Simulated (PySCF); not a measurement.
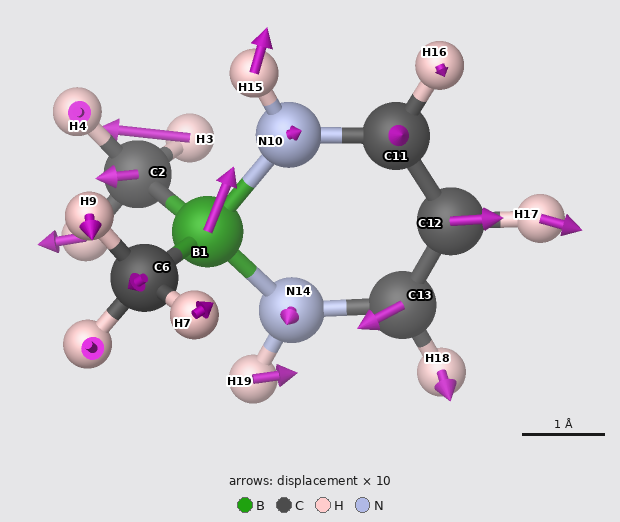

A relaxation of C$_{5}$H$_{11}$BN$_{2}$. The starting structure is drawn; purple arrows show the displacements, magnified 10 times. The two geometries are superimposed by the best rigid fit.

Style: ball-and-stick. Shown at a tilt.

The start comes from GFN2-xTB. Its atoms were then displaced at random by about 0.03 Å.

The calculation used PySCF 2.14.0, density-fitted response routines, PBE0-D3(BJ)/def2-SVP geometry optimisation, gas phase. 

Question: What did the optimiser do to the structure, and how much energy did it gain?

Answer: The atom that moves furthest after the best rigid fit is an H atom (0.11 Å). Largest moves by element: H 0.11 Å, B 0.09 Å, C 0.07 Å, N 0.03 Å. Among the contacts that change: C–C 1.312 → 1.397 Å, B–N 1.643 → 1.583 Å, C–H 1.160 → 1.104 Å, C–N 1.361 → 1.311 Å. Bond angles that change, for instance: C–C–H 126.2° → 119.3°, B–N–H 111.0° → 117.0°, C–C–C 123.4° → 117.6°. The energy falls by 66.1 kJ/mol in 7 geometry steps. Cost: 96 s on 1 thread of Arm Neoverse V2, with other jobs on the host.
